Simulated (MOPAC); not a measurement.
# CH3F2GaO (SMILES FC(F)[O][GaH2]), step by step, part 2 of 2

MOPAC 23.2.5.

### 4 The charge distribution at PM7 (run 3)

Contents of input.mop:

```
PM7 1SCF SINGLET SUPER PI ESP THREADS=1 AUX(PRECISION=6)
CH3F2GaO, PM7
FC(F)[O][GaH2]
F 0.000000 1 0.000000 1 0.000000 1
C 1.345834 1 0.000000 1 0.000000 1
F 1.584571 1 1.377290 1 0.000000 1
O 1.819796 1 -0.346568 1 1.178132 1
Ga 2.007784 1 1.337007 1 2.114079 1
H 1.787090 1 -0.523127 1 -0.885536 1
H 3.500888 1 1.610114 1 2.200258 1
H 0.656907 1 1.742837 1 2.682406 1
```

Launch:

```console
mopac input.mop
```

input.out, shortened:

```text
MOPAC v23.2.5
PM7 CALCULATION RESULTS
[...]
           Empirical Formula: C H3 O F2 Ga  =     8 atoms
      MOLECULAR POINT GROUP   :   C1
[...]
     SCF FIELD WAS ACHIEVED
[...]
          FINAL HEAT OF FORMATION =       -174.17621 KCAL/MOL =    -728.75325 KJ/MOL
          COSMO AREA              =        108.66 SQUARE ANGSTROMS
          COSMO VOLUME            =         94.67 CUBIC ANGSTROMS
          IONIZATION POTENTIAL    =         11.095564 EV
          HOMO LUMO ENERGIES (EV) =        -11.096  0.705
          NO. OF FILLED LEVELS    =         15
          MOLECULAR WEIGHT        =        138.7659         POINT GROUP:  C1
[...]
                             CARTESIAN COORDINATES
   1    F        0.000000000     0.000000000     0.000000000
   2    C        1.345834000     0.000000000     0.000000000
   3    F        1.584571000     1.377290000     0.000000000
   4    O        1.819796000    -0.346568000     1.178132000
   5   Ga        2.007784000     1.337007000     2.114079000
   6    H        1.787090000    -0.523127000    -0.885536000
   7    H        3.500888000     1.610114000     2.200258000
   8    H        0.656907000     1.742837000     2.682406000
           Empirical Formula: C H3 O F2 Ga  =     8 atoms
      MOLECULAR POINT GROUP   :   C1
[...]
              NET ATOMIC CHARGES AND DIPOLE CONTRIBUTIONS
  ATOM NO.   TYPE          CHARGE      No. of ELECS.   s-Pop       p-Pop
    1          F          -0.264006        7.2640     1.96904     5.29497
    2          C           0.585142        3.4149     1.15211     2.26275
    3          F          -0.343486        7.3435     1.96712     5.37636
    4          O          -0.695364        6.6954     1.84795     4.84741
    5         Ga           0.443578        2.5564     1.20522     1.35120
    6          H           0.162515        0.8375     0.83749
    7          H           0.053146        0.9469     0.94685
    8          H           0.058475        0.9415     0.94152
 DIPOLE           X         Y         Z       TOTAL
 POINT-CHG.     1.841     2.226     1.193     3.125
 HYBRID        -0.283    -0.442    -0.403     0.662
 SUM            1.558     1.784     0.790     2.497
[...]
 *     Error and normal termination messages reported in this calculation     *
 *                                                                            *
[...]
 * JOB ENDED NORMALLY                                                         *
[...]
```

Wall time 0.04 s (1 thread of Arm Neoverse N1, shared host).

Atomic charges (e):

| atom | program's own |
| --- | --- |
| F1 | -0.264 |
| C2 | +0.585 |
| F3 | -0.343 |
| O4 | -0.695 |
| Ga5 | +0.444 |
| H6 | +0.163 |
| H7 | +0.053 |
| H8 | +0.058 |

### 5 The doublet cation: a single-point energy at PM7 (run 4)

Contents of ch3f2gao.mop:

```
PM7 UHF DISP CHARGE=1 1SCF AUX(PRECISION=6) T=10M THREADS=1
PM7 energy

F      0.000000 1     0.000000 1     0.000000 1
C      1.345834 1     0.000000 1     0.000000 1
F      1.584571 1     1.377290 1     0.000000 1
O      1.819796 1    -0.346568 1     1.178132 1
Ga     2.007784 1     1.337007 1     2.114079 1
H      1.787090 1    -0.523127 1    -0.885536 1
H      3.500888 1     1.610114 1     2.200258 1
H      0.656907 1     1.742837 1     2.682406 1
```

Launch:

```console
mopac ch3f2gao.mop
```

ch3f2gao.out, shortened:

```text
MOPAC v23.2.5
PM7 CALCULATION RESULTS
[...]
           Empirical Formula: C H3 O F2 Ga  =     8 atoms
      MOLECULAR POINT GROUP   :   C1
[...]
     SCF FIELD WAS ACHIEVED
[...]
                              SUM =         69.64905 KCAL/MOL = FINAL HEAT OF FORMATION
          TOTAL ENERGY            =      -1440.72367 EV
          ELECTRONIC ENERGY       =      -3767.05572 EV
          CORE-CORE REPULSION     =       2326.33204 EV
          COSMO AREA              =        108.66 SQUARE ANGSTROMS
          COSMO VOLUME            =         94.67 CUBIC ANGSTROMS
          IONIZATION POTENTIAL    =         17.420517 EV
          ALPHA SOMO LUMO (EV)    =        -17.433 -5.322
          BETA  SOMO LUMO (EV)    =        -17.421 -9.943
          NO. OF ALPHA ELECTRONS  =         15
          NO. OF BETA  ELECTRONS  =         14
          MOLECULAR WEIGHT        =        138.7659         POINT GROUP:  C1
[...]
              NET ATOMIC CHARGES AND DIPOLE CONTRIBUTIONS
  ATOM NO.   TYPE          CHARGE      No. of ELECS.   s-Pop       p-Pop
    1          F          -0.052094        7.0521     1.97361     5.07849
    2          C           0.348748        3.6513     1.18514     2.46611
    3          F          -0.238752        7.2388     1.96887     5.26988
    4          O          -0.072465        6.0725     1.88218     4.19028
    5         Ga           0.462439        2.5376     1.25862     1.27894
    6          H           0.264477        0.7355     0.73552
    7          H           0.136198        0.8638     0.86380
    8          H           0.151449        0.8486     0.84855
 DIPOLE           X         Y         Z       TOTAL
 POINT-CHG.     1.639    -0.872     0.657     1.969
 HYBRID        -0.180    -0.261    -0.251     0.405
 SUM            1.458    -1.134     0.405     1.891
[...]
                    (S**2)  =    0.757723
[...]
 * JOB ENDED NORMALLY *
[...]
```

Wall time 0.04 s (1 thread of Arm Neoverse N1, shared host).

### 6 The doublet cation: a structure relaxation at PM7 (run 5)

Contents of job.mop:

```
GNORM=0.5 UHF EF CYCLES=200 DOUBLET CHARGE=1 PM7 THREADS=1 AUX(PRECISION=6)
CH3F2GaO optimise

F 0.000000 1 0.000000 1 0.000000 1
C 1.345834 1 0.000000 1 0.000000 1
F 1.584571 1 1.377290 1 0.000000 1
O 1.819796 1 -0.346568 1 1.178132 1
Ga 2.007784 1 1.337007 1 2.114079 1
H 1.787090 1 -0.523127 1 -0.885536 1
H 3.500888 1 1.610114 1 2.200258 1
H 0.656907 1 1.742837 1 2.682406 1
```

Launch:

```console
mopac job.mop
```

job.out, shortened:

```text
MOPAC v23.2.5
PM7 CALCULATION RESULTS
[...]
 *  GNORM      - EXIT WHEN GRADIENT NORM DROPS BELOW 0.500
[...]
           Empirical Formula: C H3 O F2 Ga  =     8 atoms
      MOLECULAR POINT GROUP   :   C1
[...]
 CYCLE:     1 TIME:   0.008 TIME LEFT:  2.00D  GRAD.:   123.132 HEAT:  69.64905
[...]
 CYCLE:    27 TIME:   0.004 TIME LEFT:  2.00D  GRAD.:     0.481 HEAT:  59.75448
[...]
     SCF FIELD WAS ACHIEVED
[...]
          FINAL HEAT OF FORMATION =         59.75447 KCAL/MOL =     250.01272 KJ/MOL
          COSMO AREA              =        112.18 SQUARE ANGSTROMS
          COSMO VOLUME            =         97.52 CUBIC ANGSTROMS
          GRADIENT NORM           =          0.48082          =       0.17000 PER ATOM
          IONIZATION POTENTIAL    =         17.572053 EV
          ALPHA SOMO LUMO (EV)    =        -17.572 -5.133
          BETA  SOMO LUMO (EV)    =        -17.649 -8.871
          NO. OF ALPHA ELECTRONS  =         15
          NO. OF BETA  ELECTRONS  =         14
          MOLECULAR WEIGHT        =        138.7659         POINT GROUP:  C1
[...]
              NET ATOMIC CHARGES AND DIPOLE CONTRIBUTIONS
  ATOM NO.   TYPE          CHARGE      No. of ELECS.   s-Pop       p-Pop
    1          F          -0.064778        7.0648     1.97065     5.09413
    2          C           0.348018        3.6520     1.19088     2.46111
    3          F          -0.237281        7.2373     1.96464     5.27264
    4          O          -0.088007        6.0880     1.92551     4.16250
    5         Ga           0.521339        2.4787     1.28855     1.19011
    6          H           0.260733        0.7393     0.73927
    7          H           0.128417        0.8716     0.87158
    8          H           0.131559        0.8684     0.86844
 DIPOLE           X         Y         Z       TOTAL
 POINT-CHG.     2.526    -0.418     0.820     2.689
 HYBRID        -0.308    -0.030    -0.124     0.333
 SUM            2.219    -0.448     0.696     2.368
[...]
                    (S**2)  =    0.756426
[...]
 * JOB ENDED NORMALLY *
[...]
```

It took 0.12 s on 1 thread of Arm Neoverse N1, shared host.

The path in brief:

| step | energy from the first frame kept (eV) | largest force (eV/Å) |
| --- | --- | --- |
| 0 | 0.0000 | 3.7999 |
| 2 | -0.2928 | 1.5865 |
| 4 | -0.3472 | 0.5863 |
| 6 | -0.3729 | 0.2810 |
| 8 | -0.3898 | 0.5100 |
| 10 | -0.4004 | 0.2182 |
| 12 | -0.4103 | 0.1962 |
| 14 | -0.4173 | 0.6086 |
| 16 | -0.4238 | 0.0919 |
| 18 | -0.4274 | 0.0537 |
| 20 | -0.4284 | 0.0496 |
| 22 | -0.4288 | 0.0579 |
| 24 | -0.4290 | 0.0124 |
| 26 | -0.4291 | 0.0158 |

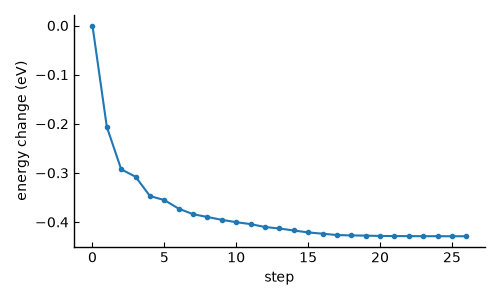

Energy along the run.

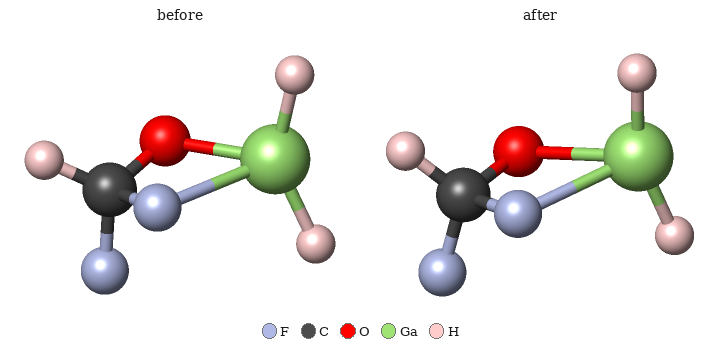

Before and after, at one scale.

After the run. Bond lengths: F1–C2 1.326 Å, C2–F3 1.368 Å, C2–O4 1.372 Å, O4–Ga5 2.175 Å, C2–H6 1.150 Å, Ga5–H7 1.524 Å, Ga5–H8 1.527 Å. Angles: F1–C2–F3 104.3°, F1–C2–O4 110.5°, F3–C2–O4 101.3°, C2–O4–Ga5 99.8°, F1–C2–H6 115.5°, F3–C2–H6 113.6°, O4–C2–H6 110.6°, O4–Ga5–H7 104.9°, O4–Ga5–H8 93.9°, H7–Ga5–H8 159.4°.

### 7 What came out

This closing draws on all 2 parts.

```
                                                               quantity            value
                                              run 1, PM7: dipole moment           2.50 D
                                                run 1, PM7: HOMO energy        -11.10 eV
                                                run 1, PM7: LUMO energy          0.70 eV
                                              run 1, PM7: HOMO–LUMO gap         11.80 eV
                                          run 1, PM7: heat of formation  -174.2 kcal/mol
                                 run 2, PM7: lowest harmonic wavenumber          92 cm⁻¹
                                run 2, PM7: highest harmonic wavenumber        2627 cm⁻¹
                                          run 2, PM7: zero-point energy     109.6 kJ/mol
                                    doublet cation, run 4: total energy     -52.94562 Eh
                      doublet cation, run 4: HOMO energy (over α and β)        -17.42 eV
                      doublet cation, run 4: LUMO energy (over α and β)         -9.94 eV
                               doublet cation, run 4: dispersion energy     -0.63 kJ/mol
                               doublet cation, run 4: heat of formation    69.6 kcal/mol
                                            doublet cation, run 4: ⟨S²⟩            0.758
                      doublet cation, run 5: HOMO energy (over α and β)        -17.57 eV
                      doublet cation, run 5: LUMO energy (over α and β)         -8.87 eV
                               doublet cation, run 5: heat of formation    59.8 kcal/mol
                                            doublet cation, run 5: ⟨S²⟩            0.756
                     vertical ionisation energy (to the doublet cation)        10.573 eV
adiabatic ionisation energy (to the doublet cation, no zero-point term)        10.144 eV
```

Removing an electron at fixed nuclei costs 10.57 eV (244 kcal/mol). The adiabatic ionisation energy (to the doublet cation, no zero-point term) is 10.14 eV (979 kJ/mol). The optimisation (run 1, PM7) took 24 steps and changed the energy by -1.628 eV. All 18 modes (run 2, PM7) are real, so the shape is a minimum at this level. The optimisation (doublet cation, run 5) took 26 steps and changed the energy by -0.429 eV.
